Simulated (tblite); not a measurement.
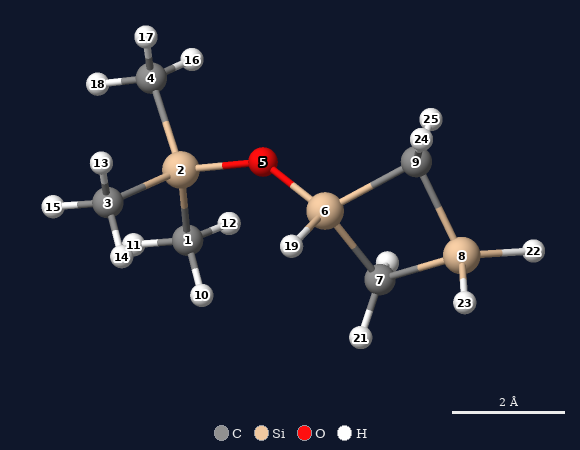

This is the input geometry for a relaxation of C5H16OSi3. Style: ball-and-stick. Shown from a free direction.

These are results of GFN2-xTB geometry optimisation, gas phase in tblite, not measurements.

```xyz
25

C    -1.9119   -1.4873    0.6674
Si   -1.6766    0.2480   -0.0401
C    -2.2074    1.4900    1.2664
C    -2.7792    0.4415   -1.5473
O    -0.0765    0.4833   -0.4504
Si    1.4345    0.4870    0.1971
C     2.1054   -1.2191    0.6827
Si    3.7963   -0.5560    0.1163
C     2.8650    0.6156   -1.0484
H    -1.3283   -1.6258    1.5791
H    -2.9750   -1.6515    0.9190
H    -1.6227   -2.2442   -0.0604
H    -2.1007    2.5150    0.8967
H    -1.6173    1.3901    2.1725
H    -3.2724    1.3542    1.5241
H    -2.5095   -0.2931   -2.2963
H    -2.6777    1.4403   -1.9605
H    -3.8284    0.2708   -1.2701
H     1.5410    1.4787    1.3072
H     1.7244   -2.0370    0.0785
H     2.0306   -1.4610    1.7514
H     4.6144   -1.5667   -0.5938
H     4.5341    0.1558    1.2012
H     3.2928    1.6046   -1.1589
H     2.6341    0.1911   -2.0228
```

Q: What does the optimiser find from here?

A: H22 moves most after the best rigid fit: 3.01 Å. By element the largest moves are H 3.01 Å, Si 1.49 Å, O 1.33 Å, C 1.19 Å. Near-neighbour distances that change, for instance: Si6–H19 1.492 → 1.459 Å, Si2–O5 1.669 → 1.637 Å, Si8–H23 1.493 → 1.467 Å, Si2–C3 1.879 → 1.902 Å. Among the angles between lasting bonds that change: O5–Si6–H19 111.1° → 102.6°, C7–Si6–H19 112.5° → 120.9°, C9–Si6–H19 112.9° → 120.6°. Among other motions, torsion angles change about O5–Si6 by about 125°, Si2–O5 by about 120°. After 232 geometry steps the energy has fallen by 35.1 kJ/mol. The run took 5.5 s on 1 thread of Arm Neoverse N1, on a shared host.

History of the run:

| step | E − E(0), kJ/mol |
| --- | --- |
| 0 | 0.00 |
| 1 | -7.18 |
| 2 | -10.56 |
| 3 | -13.08 |
| 4 | -15.18 |
| 5 | -16.17 |
| 6 | -16.84 |
| 7 | -17.40 |
| 8 | -17.89 |
| 9 | -18.28 |
| 10 | -18.63 |
| 22 | -21.75 |
| 33 | -23.97 |
| 45 | -25.57 |
| 57 | -26.95 |
| 68 | -28.26 |
| 80 | -28.82 |
| 92 | -29.19 |
| 103 | -29.59 |
| 115 | -29.84 |
| 127 | -30.57 |
| 139 | -31.89 |
| 150 | -32.69 |
| 162 | -33.74 |
| 174 | -34.42 |
| 185 | -34.60 |
| 197 | -34.82 |
| 209 | -34.91 |
| 220 | -34.98 |
| 232 | -35.09 |

Final geometry:

```xyz
25

C    -1.5140   -1.5485    0.7777
Si   -1.4585    0.2913    0.2878
C    -2.8154    1.2992    1.1607
C    -1.5905    0.4704   -1.6037
O    -0.0462    0.9473    0.7912
Si    1.5780    0.9327    0.7547
C     2.3018   -0.7942    1.1613
Si    2.6774   -1.1145   -0.6905
C     2.2758    0.7298   -1.0184
H    -1.3842   -1.6741    1.8487
H    -2.4608   -2.0055    0.5070
H    -0.7241   -2.1083    0.2849
H    -2.7432    2.3532    0.9102
H    -2.7439    1.2145    2.2406
H    -3.8036    0.9584    0.8688
H    -0.8604   -0.1544   -2.1101
H    -1.4118    1.4971   -1.9099
H    -2.5736    0.1864   -1.9657
H     1.9258    2.0991    1.5598
H     1.6247   -1.4935    1.6429
H     3.1986   -0.7527    1.7736
H     1.7414   -2.0455   -1.3331
H     4.0513   -1.5288   -0.9945
H     3.1619    1.3309   -1.2049
H     1.5825    0.9342   -1.8287
```

The end point in the same view:

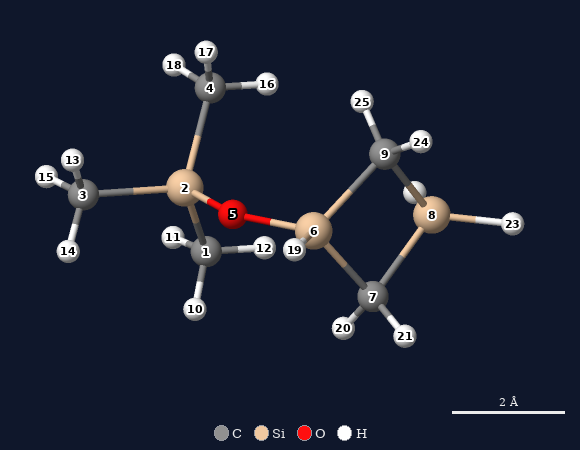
